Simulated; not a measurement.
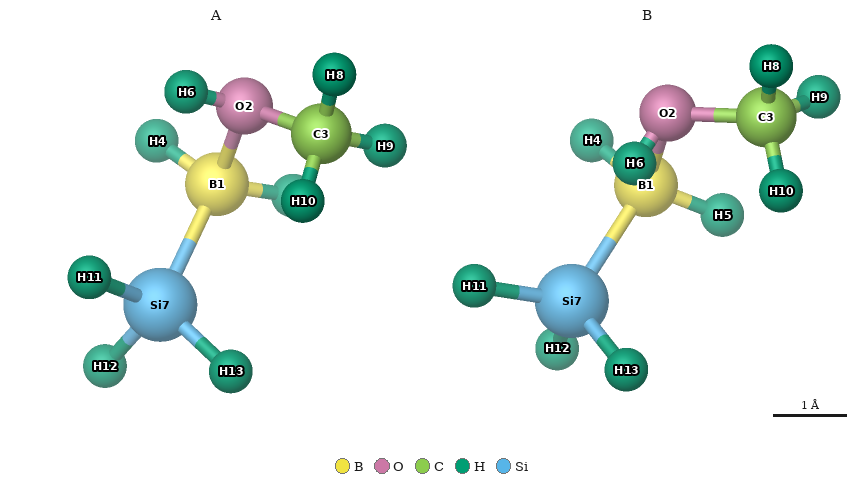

Two geometries of CH9BOSi (started from a transition state, displaced along its imaginary mode), drawn at one scale. One is the start of a relaxation, the other its converged end. A ball-and-stick model, seen from a free direction.

Theory: RKS PBE0-D4/def2-TZVP. Set-up: force threshold 0.005 eV/Å; at most 200 steps.

Question: Which one is relaxed?

Answer: Structure A is the relaxed one. Over 19 geometry steps the energy falls by 1.272 eV. Largest force component: 7.7 eV/Å at the start, 0.0026 eV/Å at the end. The largest move after the best rigid fit is that of H6, 1.01 Å. By element the largest moves are H 1.01 Å, O 0.32 Å, C 0.31 Å, Si 0.29 Å, B 0.14 Å. Among the contacts that change: H6–Si7 2.193 → 3.057 Å, B1–H6 1.572 → 2.144 Å, O2–H6 0.856 → 0.965 Å, B1–O2 1.682 → 1.637 Å. Among the angles between lasting bonds that change: B1–O2–H6 67.8° → 108.2°, B1–Si7–H12 92.9° → 112.3°, B1–Si7–H11 120.5° → 110.7°. The run took 57 s on 4 threads of Arm Neoverse V1 (shared host).
